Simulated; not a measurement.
**Li3Os: candidate structures**

2 trial structures of Li3Os are relaxed, then compared.

Computed with an electronic-structure code (DFT r2SCAN, scalar-relativistic, plane waves, PAW, unless a step's input says otherwise).

## (1) The starting structure

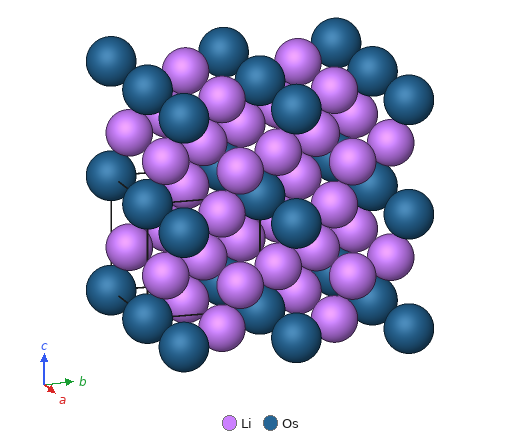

Start, viewed slightly off an axis; lithium purple, osmium blue. 2×2×2 cells are drawn. Atoms on the faces are drawn again on the opposite ones.

Coordinates:

```
Li Os
1.0
     3.64788    0.00000    0.00000
     0.00000    3.64788    0.00000
     0.00000    0.00000    3.64788
Li Os
3 1
Direct
  0.00000 0.50000 0.50000
  0.50000 0.00000 0.50000
  0.50000 0.50000 0.00000
  0.00000 0.00000 0.00000
```

This is candidate A: Cu3Au (L1_2) type (Pm-3m, No. 221).

## (2) Probe: one point at the start (candidate A)

The input, input.yaml:

```yaml
crystal:
  lattice:
    - [3.6478766918, 0.0, 0.0]
    - [0.0, 3.6478766918, 0.0]
    - [0.0, 0.0, 3.6478766918]
  atoms:
    - { symbol: Li, position: [0.0, 0.5, 0.5] }
    - { symbol: Li, position: [0.5, 0.0, 0.5] }
    - { symbol: Li, position: [0.5, 0.5, 0.0] }
    - { symbol: Os, position: [0.0, 0.0, 0.0] }
basis:
  ecutwfc: 500
kpoints:
  mp_grid: { grid: [6, 6, 6] }
hamiltonian:
  xc: r2scan
scf:
  occupations: { method: gaussian, width: 0.1 }
  lower_state_search: "off"
output:
  forces: true
  stress: true
  eigenvalues: true
```

Started as:

```bash
dft run input.yaml --threads 1 --pin off --max-ram 2560MiB --backend cpu --events-out ev --progress --plain --runs-dir out
```

The program printed (excerpt; [...] marks lines left out):

```text
[...]
SCF converged after 7 iterations
Free energy (F): -12010.772480 eV
[...]
E sigma→0 (E₀):  -12010.768076 eV
Entropy (-TS):   -0.008809 eV (-2.202 meV/atom)
Fermi energy:    8.478874 eV
[...]
--- Forces (eV/Å), atoms counted from 1 ---
  atom   1  Li     0.00000000    -0.00000000    -0.00000000
  atom   2  Li     0.00000000    -0.00000000    -0.00000000
  atom   3  Li    -0.00000000    -0.00000000    -0.00000000
  atom   4  Os    -0.00000000     0.00000000    -0.00000000
[...]
--- Stress (GPa, compression-positive) ---
        2.615882       0.000000       0.000000
        0.000000       2.615882       0.000000
        0.000000       0.000000       2.615882
  P = ⅓ Tr σ = 2.6159 GPa (26.159 kbar)
--- Band table (eV; the first three rows and the last of 20) ---
  k-point 0: bands = ["-77.7783", "-37.5308", "-37.4078", "-37.4078", "-36.6296", "-36.6296", "-36.6296", "3.0161", "6.9018", "6.9018", "8.6565", "8.6565", "8.6565", "11.9118", "11.9118", "11.9118", "15.8595"]
[...]
```

Run time: 4.3 s. Hardware: 1 thread of Intel Xeon Platinum 8488C (Sapphire Rapids), shared host; peak memory 0.42 GiB.

Read-out: pressure 2.6 GPa, largest force 0.00 eV/Å, gap on this mesh none (metal). By this gap the next run takes a mesh of 12×12×12.

## (3) Full relaxation (candidate A)

input.yaml: that of step 2 with these lines changed.

```diff
@@ -13,3 +13,3 @@
 kpoints:
-  mp_grid: { grid: [6, 6, 6] }
+  mp_grid: { grid: [12, 12, 12] }
 hamiltonian:
@@ -18,3 +18,2 @@
   occupations: { method: gaussian, width: 0.1 }
-  lower_state_search: "off"
 output:
@@ -23 +22,6 @@
   eigenvalues: true
+relax:
+  adjacent_minimum: "off"
+  f_tol: 0.01
+  max_steps: 80
+  cell: { stress_tol: 0.05 }
```

Started as:

```bash
dft run input.yaml --threads 1 --pin off --max-ram 2560MiB --backend cpu --events-out ev --progress --plain --runs-dir out
```

The program printed:

```text
Warning: RAYON_NUM_THREADS=1 ignored (pool sized by the plan → 1); use --threads N
Engine: dft, x86_64-unknown-linux-gnu
Pseudopotentials: kind: paw
Pseudopotential: Li, paw, valence charge 3, recommended cutoff 500 eV (meta_gga), Li.paw
Pseudopotential: Os, paw, valence charge 16, recommended cutoff 500 eV (meta_gga), Os.paw
Functional definition: r2SCAN
  parameter k0 = 0.174
  parameter k1 = 0.065
  parameter a1 = 4.9479
  exchange = r2scan_x(k0 = k0, k1 = k1, a1 = a1)
  correlation = r2scan_c
Crystal: 4 atoms, lattice volume = 48.542 Å³
Basis set: ecut = 500 eV, 1237 PW (Γ), exchange–correlation on 108×108×108 points (64 copies of the dense FFT grid, shifted against one another)
Bands: 17, of which v1, the nominal top of the filled ones, is band 13 counted from 1 (12 counted from 0)
Symmetry: 48 space group operations
Space group: Pm-3m (ITA 221), of the structure as read, at distance tolerance 3.6e-5 Å
k-points: 84 of 1728
Non-local potential: Li, projectors of the file, l = 0: 3, l = 1: 2, l = 2: 1
Non-local potential: Os, projectors of the file, l = 0: 3, l = 1: 2, l = 2: 2, l = 3: 1
PAW form: soft (Blöchl's): semilocal exchange-correlation on the pseudo side does not see the compensation charge
PAW frozen core: Os, regenerated for the run's functional (the file was generated under x = pbe(κ = 0.804, μ = 0.2195149727645171), c = pbe(β = 0.06672455060314922))
PAW one-centre angular grid: Li, 302 points (default); XC on 327 of its mesh's 2665 points in the sphere
PAW one-centre angular grid: Os, 590 points (default); XC on 160 Gauss nodes
Initial density: superposition of atomic densities (neutral atoms: chi_scale 0, normalization atom), corrected by the library's trained network
Initial wavefunctions: pseudopotential atomic-orbital guess
Functional: x = r2scan, c = r2scan; τ floored in thin density (d = 2e-4 eV/Å³)
SCF iter   1: F=—  HF=-12010.617984 eV  |F-HF|=—  |Δ(HF+E_count)|=         —  Δρ=1.87e-2  dr2=2.27e-1  dr2_τ=6.46e-2  ethr=1.77e-3  ⟨swp⟩=4.2  Hψ=6000  notcnv=0
preconditioner: auto → Kerker (q_TF=auto, 2.443 Å⁻¹)  [metal: Δε(μ)=0.016 eV  Ē_g=5.714 eV  σ=0.100 eV  W_gap=0.09  n_scr=18 (ndim 8)  ℏωp=17.7 eV  f_vac=0.000  D(μ)=3.83/eV (n_scr^D=32)]
SCF iter   2: F=—  HF=-12010.655478 eV  |F-HF|=—  |Δ(HF+E_count)|=   3.75e-2  Δρ=6.50e-3  dr2=7.13e-3  dr2_τ=1.39e-2  ethr=9.08e-4  ⟨swp⟩=2.1  Hψ=2507  notcnv=0  defer=17
SCF iter   3: F=—  HF=-12010.660105 eV  |F-HF|=—  |Δ(HF+E_count)|=   4.63e-3  Δρ=4.07e-3  dr2=4.10e-3  dr2_τ=2.10e-4  ethr=2.85e-5  ⟨swp⟩=1.1  Hψ=1432  notcnv=0  defer=17
SCF iter   4: F=—  HF=-12010.661499 eV  |F-HF|=—  |Δ(HF+E_count)|=   1.39e-3  Δρ=7.19e-4  dr2=2.55e-4  dr2_τ=1.71e-5  ethr=1.64e-5  ⟨swp⟩=2.7  Hψ=2127  notcnv=0  defer=17
SCF iter   5: F=—  HF=-12010.661565 eV  |F-HF|=—  |Δ(HF+E_count)|=   6.70e-5  Δρ=2.86e-4  dr2=9.70e-5  dr2_τ=5.12e-6  ethr=1.02e-6  ⟨swp⟩=2.0  Hψ=1789  notcnv=0  defer=17
SCF iter   6: F=—  HF=-12010.661575 eV  |F-HF|=—  |Δ(HF+E_count)|=   9.79e-6  Δρ=8.50e-5  dr2=5.78e-6  dr2_τ=8.39e-8  ethr=3.88e-7  ⟨swp⟩=2.0  Hψ=1799  notcnv=0  defer=17
SCF iter   7: F=—  HF=-12010.661580 eV  |F-HF|=—  |Δ(HF+E_count)|=   4.72e-6  Δρ=1.78e-5  dr2=2.31e-7  dr2_τ=2.21e-8  ethr=2.31e-8  ⟨swp⟩=2.0  Hψ=1861  notcnv=0  defer=17
SCF iter   8: F=-12010.661580 eV  HF=-12010.661580 eV  |F-HF|=1.30e-9  |Δ(HF+E_count)|=   4.08e-9  Δρ=3.34e-6  dr2=3.01e-9  dr2_τ=7.47e-10  ethr=4.00e-10  ⟨swp⟩=5.5  Hψ=5324  notcnv=0
SCF 1 converged in 8 iterations: F = -12010.661580 eV  dr2 = 3.01e-9
relax step   1: F+E_penalty+E_count = -12010.66158000 eV  Δ(F+E_penalty+E_count) = +0.000e0 eV  max|allowed force component| = 5.982e-30 eV/Å  Δτ_max = 0.0000 Å  P = +3.343 GPa  Ω = 48.542 Å³  (8 SCF iters, dr2 threshold 1.00e-7 eV, accepted)
Crystal: 4 atoms, lattice volume = 50.807 Å³
Basis set: ecut = 500 eV, 1309 PW (Γ), exchange–correlation on 108×108×108 points (64 copies of the dense FFT grid, shifted against one another)
Initial density: handed on by an earlier stage of this run
Initial wavefunctions: those handed on with the density
iter 1 solved again at ethr=3.67e-5 eV; its pass at ethr=3.10e-3 eV (dr2=9.18e-3 eV) is discarded
SCF iter   1: F=—  HF=-12010.623576 eV  |F-HF|=—  |Δ(HF+E_count)|=         —  Δρ=3.53e-3  dr2=9.35e-3  dr2_τ=4.66e-2  ethr=3.67e-5  ⟨swp⟩=1.0  Hψ=7829  notcnv=0
preconditioner: auto → Kerker (q_TF=auto, 2.424 Å⁻¹)  [metal: Δε(μ)=0.010 eV  Ē_g=5.430 eV  σ=0.100 eV  W_gap=0.06  n_scr=18 (ndim 8)  ℏωp=17.3 eV  f_vac=0.000  D(μ)=3.81/eV (n_scr^D=32)]
SCF iter   2: F=—  HF=-12010.685213 eV  |F-HF|=—  |Δ(HF+E_count)|=   6.16e-2  Δρ=1.31e-3  dr2=9.53e-4  dr2_τ=1.21e-3  ethr=3.67e-5  ⟨swp⟩=2.0  Hψ=2520  notcnv=0
SCF iter   3: F=—  HF=-12010.685268 eV  |F-HF|=—  |Δ(HF+E_count)|=   5.50e-5  Δρ=6.51e-4  dr2=9.41e-5  dr2_τ=1.66e-5  ethr=3.81e-6  ⟨swp⟩=2.0  Hψ=1729  notcnv=0
SCF iter   4: F=—  HF=-12010.685424 eV  |F-HF|=—  |Δ(HF+E_count)|=   1.56e-4  Δρ=2.29e-4  dr2=1.74e-5  dr2_τ=5.27e-6  ethr=3.76e-7  ⟨swp⟩=2.1  Hψ=2205  notcnv=0
SCF iter   5: F=—  HF=-12010.685430 eV  |F-HF|=—  |Δ(HF+E_count)|=   5.41e-6  Δρ=8.08e-5  dr2=5.39e-6  dr2_τ=1.22e-7  ethr=6.96e-8  ⟨swp⟩=2.6  Hψ=2216  notcnv=0
SCF iter   6: F=—  HF=-12010.685433 eV  |F-HF|=—  |Δ(HF+E_count)|=   3.28e-6  Δρ=3.16e-5  dr2=9.44e-7  dr2_τ=1.50e-8  ethr=2.16e-8  ⟨swp⟩=2.0  Hψ=1830  notcnv=0
SCF iter   7: F=-12010.685434 eV  HF=-12010.685434 eV  |F-HF|=1.03e-8  |Δ(HF+E_count)|=   4.94e-7  Δρ=6.08e-6  dr2=1.35e-8  dr2_τ=7.38e-10  ethr=1.60e-9  ⟨swp⟩=5.0  Hψ=5694  notcnv=0
SCF 2 converged in 7 iterations: F = -12010.685434 eV  dr2 = 1.35e-8
relax step   2: F+E_penalty+E_count = -12010.68543352 eV  Δ(F+E_penalty+E_count) = -2.385e-2 eV  max|allowed force component| = 1.246e-30 eV/Å  Δτ_max = 0.0000 Å  P = +0.232 GPa  Ω = 50.807 Å³  energy of the carried Pulay correction = -5.790e-4 eV  (7 SCF iters, dr2 threshold 4.00e-7 eV, accepted)
Crystal: 4 atoms, lattice volume = 50.985 Å³
iter 1 solved again at ethr=1.66e-7 eV; its pass at ethr=3.10e-3 eV (dr2=4.16e-5 eV) is discarded
SCF iter   1: F=—  HF=-12010.685191 eV  |F-HF|=—  |Δ(HF+E_count)|=         —  Δρ=2.64e-4  dr2=5.34e-5  dr2_τ=2.68e-4  ethr=1.66e-7  ⟨swp⟩=2.0  Hψ=7563  notcnv=0
preconditioner: auto → Kerker (q_TF=auto, 2.423 Å⁻¹)  [metal: Δε(μ)=0.009 eV  Ē_g=5.433 eV  σ=0.100 eV  W_gap=0.05  n_scr=18 (ndim 8)  ℏωp=17.2 eV  f_vac=0.000  D(μ)=3.74/eV (n_scr^D=32)]
SCF iter   2: F=—  HF=-12010.685526 eV  |F-HF|=—  |Δ(HF+E_count)|=   3.35e-4  Δρ=8.81e-5  dr2=3.91e-6  dr2_τ=6.02e-6  ethr=1.66e-7  ⟨swp⟩=2.0  Hψ=2158  notcnv=0
SCF iter   3: F=—  HF=-12010.685526 eV  |F-HF|=—  |Δ(HF+E_count)|=   6.14e-7  Δρ=4.74e-5  dr2=5.31e-7  dr2_τ=8.27e-8  ethr=1.56e-8  ⟨swp⟩=2.0  Hψ=1766  notcnv=0
SCF iter   4: F=-12010.685527 eV  HF=-12010.685527 eV  |F-HF|=3.95e-8  |Δ(HF+E_count)|=   8.45e-7  Δρ=1.31e-5  dr2=9.00e-8  dr2_τ=1.74e-8  ethr=5.40e-10  ⟨swp⟩=5.0  Hψ=6085  notcnv=0
SCF 3 converged in 4 iterations: F = -12010.685527 eV  dr2 = 9.00e-8
relax step   3: F+E_penalty+E_count = -12010.68552712 eV  Δ(F+E_penalty+E_count) = -9.361e-5 eV  max|allowed force component| = 2.934e-30 eV/Å  Δτ_max = 0.0000 Å  P = +0.017 GPa  Ω = 50.985 Å³  energy of the carried Pulay correction = -6.233e-4 eV  (4 SCF iters, dr2 threshold 1.35e-7 eV, accepted)
Basis set: ecut = 500 eV, 1309 PW (Γ), exchange–correlation on 120×120×120 points (64 copies of the dense FFT grid, shifted against one another)
Initial wavefunctions: pseudopotential atomic-orbital guess (no wavefunctions were taken with the density)
iter 1 solved again at ethr=1.13e-8 eV; its pass at ethr=3.10e-3 eV (dr2=2.84e-6 eV) is discarded
SCF iter   1: F=—  HF=-12010.684831 eV  |F-HF|=—  |Δ(HF+E_count)|=         —  Δρ=4.32e-4  dr2=2.31e-6  dr2_τ=7.17e-6  ethr=1.13e-8  ⟨swp⟩=3.0  Hψ=10058  notcnv=0
preconditioner: auto → Kerker (q_TF=auto, 2.423 Å⁻¹)  [metal: Δε(μ)=0.006 eV  Ē_g=5.434 eV  σ=0.100 eV  W_gap=0.04  n_scr=18 (ndim 8)  ℏωp=17.2 eV  f_vac=0.000  D(μ)=3.73/eV (n_scr^D=32)]
SCF iter   2: F=—  HF=-12010.685808 eV  |F-HF|=—  |Δ(HF+E_count)|=   9.77e-4  Δρ=2.19e-4  dr2=7.49e-7  dr2_τ=7.06e-6  ethr=9.26e-9  ⟨swp⟩=2.0  Hψ=2393  notcnv=0
SCF iter   3: F=—  HF=-12010.686184 eV  |F-HF|=—  |Δ(HF+E_count)|=   3.76e-4  Δρ=4.22e-5  dr2=1.28e-6  dr2_τ=2.75e-7  ethr=3.00e-9  ⟨swp⟩=2.0  Hψ=2397  notcnv=0
SCF iter   4: F=—  HF=-12010.686187 eV  |F-HF|=—  |Δ(HF+E_count)|=   3.44e-6  Δρ=1.83e-5  dr2=2.36e-7  dr2_τ=2.47e-8  ethr=3.00e-9  ⟨swp⟩=1.4  Hψ=1617  notcnv=0
SCF iter   5: F=—  HF=-12010.686188 eV  |F-HF|=—  |Δ(HF+E_count)|=   1.04e-6  Δρ=4.97e-6  dr2=2.01e-8  dr2_τ=2.99e-10  ethr=9.45e-10  ⟨swp⟩=2.0  Hψ=1868  notcnv=0
SCF iter   6: F=—  HF=-12010.686188 eV  |F-HF|=—  |Δ(HF+E_count)|=   3.80e-8  Δρ=1.76e-6  dr2=1.32e-9  dr2_τ=1.35e-10  ethr=8.03e-11  ⟨swp⟩=2.0  Hψ=1882  notcnv=0
SCF iter   7: F=—  HF=-12010.686188 eV  |F-HF|=—  |Δ(HF+E_count)|=   2.30e-9  Δρ=3.92e-7  dr2=8.72e-11  dr2_τ=1.38e-11  ethr=5.29e-12  ⟨swp⟩=2.0  Hψ=1807  notcnv=0
SCF iter   8: F=-12010.686188 eV  HF=-12010.686188 eV  |F-HF|=1.46e-11  |Δ(HF+E_count)|=  7.28e-11  Δρ=2.23e-7  dr2=3.81e-11  dr2_τ=3.49e-12  ethr=1.00e-12  ⟨swp⟩=4.0  Hψ=4295  notcnv=0
SCF 4 converged in 8 iterations: F = -12010.686188 eV  dr2 = 3.81e-11
relax step   4: F+E_penalty+E_count = -12010.68618820 eV  Δ(F+E_penalty+E_count) = -6.611e-4 eV  max|allowed force component| = 1.782e-30 eV/Å  Δτ_max = 0.0000 Å  P = +0.021 GPa  Ω = 50.985 Å³  stress off target by 2.12e-2 GPa  SCF on the basis re-selected at this cell (its energy is not comparable with the rows above)  (8 SCF iters)
basis re-selected at this cell: Δ(F+E_penalty+E_count) = -6.611e-4 eV, ΔP = +0.004 GPa vs the last step (what re-selecting the basis moved, of the pressure what is left beyond the Pulay correction that the steps carried, after the strain that the cell walked since its last selection, with what the two solves' SCF thresholds leave and, on support functions, any second-order correction that the steps lacked; it is no measure of the basis error at this ecutwfc). The dense FFT grid was sized anew with the basis: this SCF ran on 30×30×30 points, the steps before it on 27×27×27, so part of this shift can come from that change (see relax.cell in the input reference). This SCF's stress stands 2.12e-2 GPa from its target on what of the cell is left free (relax.cell.stress_tol is 5.00e-2 GPa) and its largest allowed force component is 1.78e-30 eV/Å (relax.f_tol is 1.00e-2 eV/Å): within both
SCF converged after 8 iterations
Free energy (F): -12010.686188 eV
Harris-Foulkes:  -12010.686188 eV  (|F-HF|=1.46e-11)
Internal energy: -12010.667516 eV  (E = F + TS)
E sigma→0 (E₀):  -12010.676852 eV
Entropy (-TS):   -0.018673 eV (-4.668 meV/atom)
Fermi energy:    7.879764 eV
--- Per-component energies (eV) ---
  E_band       = -538.139937
  E_kinetic    = 634.469174
  E_local      = -1950.551955  (includes V_loc(G=0)·N_el)
  E_nonlocal   = -99.855036
  E_hartree    = 739.235073
  E_xc         = -282.848416
  E_vxc        = -357.610396  (∫ρ·V_xc dr)
  E_paw        = -9104.832363  (= ΣΔE_a)
  E_vpaw       = -264.760289  (= ΣTr[D̂ρ^β])
  E_aug_tail   = -0.000496  (compensation charges beyond the density's cutoff)
  E_vtau       = 21.698639  (kinetic-family band-sum trace: ∫τ·v_τ [+ j·A + Jᵃ·Aᵃ] dr)
  E_ewald      = -1945.898483
  E_core_change = -0.385013  (= ΣΔE_core)
  E_smearing   = -0.018673  (= −TS)
  E_closure    = -0.000000  (closes the sum)
  Σ components = -12010.686188   (vs F -12010.686188, Δ=0.00e0)
--- Forces (eV/Å), atoms counted from 1 ---
  atom   1  Li     0.00000000     0.00000000    -0.00000000
  atom   2  Li     0.00000000     0.00000000     0.00000000
  atom   3  Li     0.00000000     0.00000000    -0.00000000
  atom   4  Os    -0.00000000     0.00000000     0.00000000
  max |Σ_I F_I| component: 2.67e-30 eV/Å
--- Stress (GPa, compression-positive) ---
        0.021151      -0.000000      -0.000000
       -0.000000       0.021151      -0.000000
       -0.000000      -0.000000       0.021151
  P = ⅓ Tr σ = 0.0212 GPa (0.212 kbar)
--- Band table (eV; the first three rows and the last of 84) ---
  k-point 0: bands = ["-78.4380", "-38.1240", "-38.0199", "-38.0199", "-37.2757", "-37.2757", "-37.2757", "2.5437", "6.4153", "6.4153", "8.0296", "8.0296", "8.0296", "11.2851", "11.2851", "11.2851", "15.0450"]
  k-point 1: bands = ["-78.4380", "-38.1239", "-38.0222", "-38.0199", "-37.2756", "-37.2756", "-37.2745", "2.6074", "6.4024", "6.4492", "7.9122", "7.9122", "8.0360", "10.9642", "11.4808", "11.4808", "15.4075"]
  k-point 2: bands = ["-78.4379", "-38.1235", "-38.0286", "-38.0197", "-37.2754", "-37.2754", "-37.2712", "2.7892", "6.3676", "6.5377", "7.6373", "7.6373", "8.0535", "10.2929", "11.9899", "11.9899", "16.0960"]
  k-point 83: bands = ["-78.4371", "-38.0525", "-38.0525", "-38.0525", "-37.2918", "-37.2918", "-37.2918", "6.5267", "6.5267", "6.5267", "8.7271", "8.8962", "8.8962", "8.8962", "9.0245", "9.0245", "10.3283"]
--- Relaxed structure (3 steps of the walk, 3 accepted, 1 SCFs on fresh bases) ---
  F+E_penalty+E_count = -12010.68618820 eV   max|allowed force component| = 1.782e-30 eV/Å   (the final SCF, on the basis selected at the relaxed cell)
  cell:  # Å, volume = 50.9846 Å³
    - [3.7080560875259683, -1.277683993053772e-34, -6.419766481290786e-35]
    - [-1.277683993053772e-34, 3.7080560875259683, -3.209883240645393e-34]
    - [-6.419766481290786e-35, -3.209883240645393e-34, 3.7080560875259683]
  atoms:
    - { symbol: Li, position: [8.799319472230906e-36, 0.5, 0.5] }
    - { symbol: Li, position: [0.5, -4.949617203131927e-36, 0.5] }
    - { symbol: Li, position: [0.5, 0.5, 5.499574670144438e-36] }
    - { symbol: Os, position: [8.799319472230598e-36, -1.0999149340286647e-36, -3.2997448020865913e-36] }
```

Wall time 32 s (1 thread of Intel Xeon Platinum 8488C (Sapphire Rapids), shared host); peak memory 0.53 GiB.

Step by step:

```csv
step,E - E(step 1) (eV/cell),largest force component (eV/Å),pressure (GPa),volume (Å³)
1,0.0000,0.0000,3.34,48.54
2,-0.0239,0.0000,0.23,50.81
3,-0.0239,0.0000,0.02,50.98
4,-0.0246,0.0000,0.02,50.98
```

Step 1 is the start. Step 4 repeats the geometry before it on a plane-wave basis chosen anew for that cell, so its energy need not be comparable with the rows above.

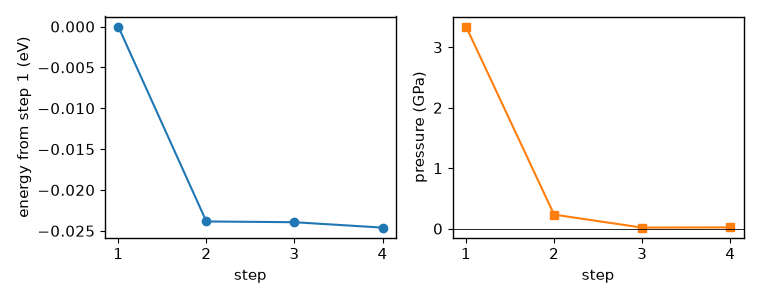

Energy and pressure along the relaxation.

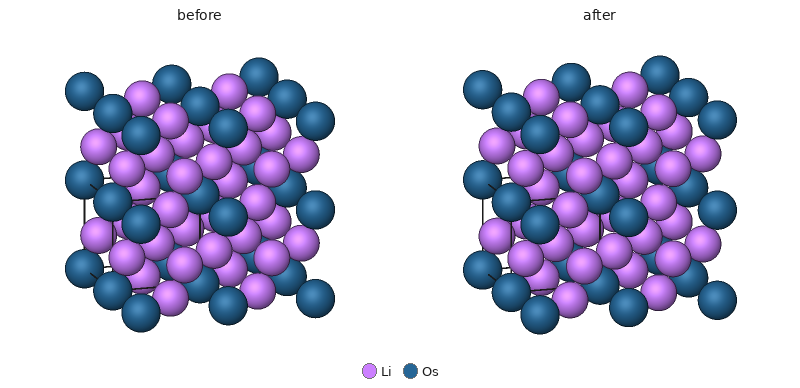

The structure before (left) and after (right) the relaxation, drawn at the same scale. The change is too small to see at this scale.

|  | before | after | change |
| --- | --- | --- | --- |
| a (Å) | 3.648 | 3.708 | +1.6 % |
| b (Å) | 3.648 | 3.708 | +1.6 % |
| c (Å) | 3.648 | 3.708 | +1.6 % |
| volume (Å³/atom) | 12.14 | 12.75 | +5.0 % |
| shortest distance (Å) | 2.579 | 2.622 | +1.6 % |
| space group (0.01 Å) | Pm-3m | Pm-3m | same |

Forces and stress were held to the start's 48 operations: a distortion of lower symmetry was not tested.

## (4) Candidate B: A15 type (Pm-3n, No. 223)

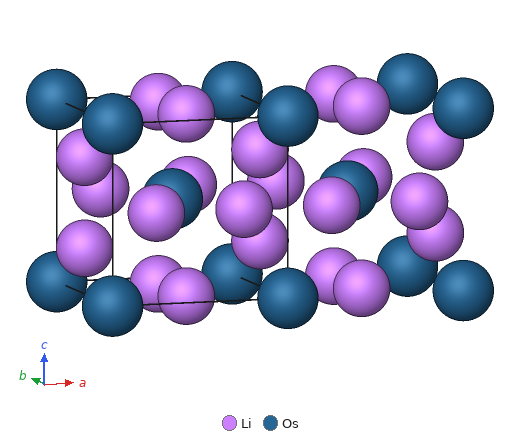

The start of candidate B, seen slightly off an axis (lithium purple, osmium blue); 2×1×1 cells, with atoms on the faces drawn twice.

```cif
data_structure
_symmetry_space_group_name_H-M 'Pm-3n'
_symmetry_Int_Tables_number 223
_cell_length_a 4.6868
_cell_length_b 4.6868
_cell_length_c 4.6868
_cell_angle_alpha 90.000
_cell_angle_beta 90.000
_cell_angle_gamma 90.000
_cell_volume 102.95
loop_
_atom_site_label
_atom_site_type_symbol
_atom_site_symmetry_multiplicity
_atom_site_Wyckoff_symbol
_atom_site_fract_x
_atom_site_fract_y
_atom_site_fract_z
_atom_site_occupancy
Li1 Li 6 c 0.00000 0.50000 0.25000 1
Os1 Os 2 a 0.00000 0.00000 0.00000 1
```

(Continued in part 2 of 3.)
